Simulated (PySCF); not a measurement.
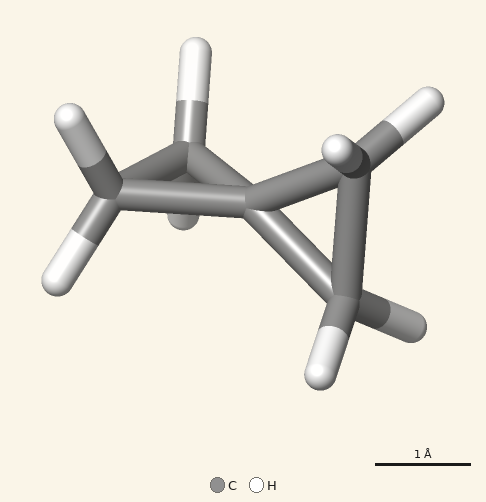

C5H8, before the relaxation. A stick model, seen from a free direction.

The start comes from MMFF94s.

Computed with PBE0-D3(BJ)/def2-SVP geometry optimisation, gas phase in PySCF 2.14.0, density-fitted response routines.

```xyz
13

C     0.9341   -0.8089    0.7724
C     1.4169    0.2161   -0.2631
C     0.0000    0.0000    0.0000
C    -1.1570    0.8374    0.2894
C    -1.1940   -0.2446   -0.7988
H     1.0339   -1.8582    0.5247
H     1.0780   -0.5714    1.8190
H     1.8326   -0.1625   -1.1884
H     1.8767    1.1243    0.1060
H    -1.7118    0.6522    1.2006
H    -1.1376    1.8714   -0.0311
H    -1.7731   -1.1375   -0.5996
H    -1.1988    0.0817   -1.8312
```

### Where does the relaxation end?

The largest moves after the best rigid fit, 0.036 Å, are those of H7, H8, H9, H10, H11 and H13. Largest moves by element: H 0.036 Å, C 0.029 Å. Some distances before and after: C1–C3 1.457 → 1.477 Å, C1–C2 1.535 → 1.519 Å, C1–H6 1.083 → 1.094 Å. Over 3 geometry steps the energy falls by 1.31 kcal/mol. Cost: 15 s on 1 thread of Arm Neoverse V1, on a shared host.

Final geometry:

```xyz
13

C     0.9632   -0.8102    0.7727
C     1.4412    0.2041   -0.2518
C     0.0001    0.0003   -0.0002
C    -1.1840    0.8385    0.2778
C    -1.2205   -0.2321   -0.7988
H     1.0669   -1.8713    0.5257
H     1.1115   -0.5741    1.8309
H     1.8657   -0.1767   -1.1859
H     1.9101    1.1206    0.1194
H    -1.7472    0.6552    1.1981
H    -1.1687    1.8843   -0.0440
H    -1.8082   -1.1339   -0.6009
H    -1.2300    0.0954   -1.8429
```
